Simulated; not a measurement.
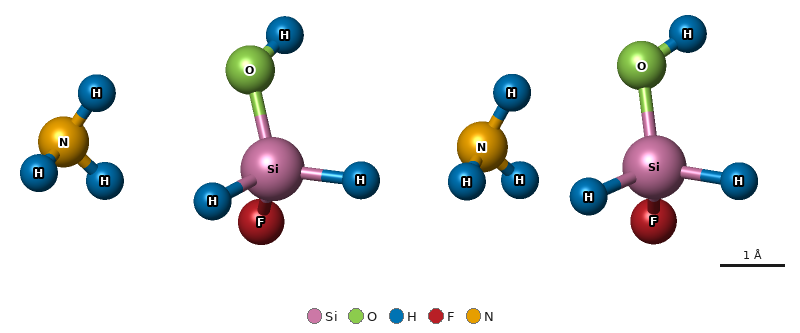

Two geometries of SiNH6OF, drawn at one scale. One is the start of a relaxation, the other its converged end. A ball-and-stick model, seen at a tilt.

Level of theory: RHF/def2-SVP. Set-up: no spin polarisation; force threshold 0.03 eV/Å; at most 50 steps.

Which one is relaxed?

The left one is the relaxed one. The run was meant to prepare an end point of a later path (reaction) calculation, from a guessed geometry; whether the relaxed structure still is that end point isn't judged here. The largest move after the best rigid fit is that of an H atom, 0.53 Å. By element the largest moves are H 0.53 Å, N 0.39 Å, Si 0.33 Å, O 0.25 Å, F 0.20 Å. Near-neighbour distances that change, for instance: O–Si 1.656 → 1.634 Å, H–N 1.024 → 1.005 Å, H–Si 1.459 → 1.464 Å, H–N 1.001 → 1.005 Å. Bond angles that change, for instance: Si–O–H 119.1° → 122.0°, H–N–H 109.9° → 107.2°, O–Si–H 109.2° → 111.6°. Over 9 geometry steps the energy falls by 0.186 eV. The largest force component goes from 0.95 to 0.0065 eV/Å.

Limits of the set-up: the start holds two separate molecules, 2.2 Å apart at their closest, whose relative position is a soft coordinate and is computed without a dispersion correction; Hartree-Fock leaves out electron correlation.

Run time: the run behind this (10 atoms in its input) took 17 s (wall time) on one thread of Arm Neoverse V2, with a peak memory of 0.16 GiB. The command was `dft run input.yaml --threads 1 --pin off --max-ram 2048MiB --backend cpu --events-out ev --progress --plain --runs-dir out`. The host was shared, so the time is rough. The program was a development build.
